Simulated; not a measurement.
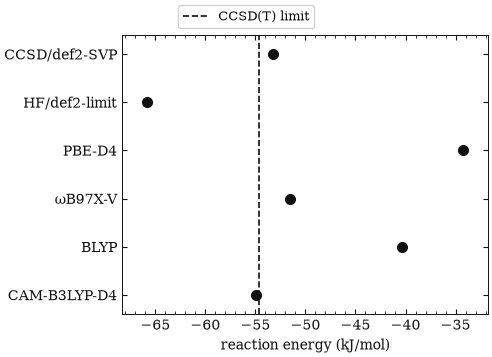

Electronic reaction energy of CH₇FSSi₂ (FC[SiH]([SiH3])S) + Si₂NH₆F (F[SiH2]N[SiH3]) → Si₃NH₈F (F[SiH2]N([SiH3])[SiH3]) + CH₅FSSi (FC[SiH2]S) (SMILES in brackets) at several levels (functionals in def2-TZVPP unless a basis is named), isolated molecules at PBE0-D4 triple-zeta geometries, minima by their frequencies, no zero-point or thermal terms. The line is frozen-core CCSD(T) at the basis limit (MP2 extrapolated from triple and quadruple zeta, plus CCSD(T) less MP2 in a smaller set). No dispersion term is added to BLYP. The distance of CCSD/def2-SVP to the limit includes basis error.

Which level comes closest to the line (CCSD(T) limit), and which misses most?

Closest CAM-B3LYP-D4 (−54.9 kJ/mol), against −54.6 kJ/mol; farthest PBE-D4 (−34.3 kJ/mol).

What do zero-point energy and temperature add?

Zero-point change −2.6 kJ/mol; at 298.15 K and 1 bar the CCSD(T) limit plus thermal terms gives an enthalpy of reaction of −59.1 and a free energy of −54.2 kJ/mol (harmonic PBE0-D4 modes, ideal gas).

Caveats: one conformer of each flexible molecule.
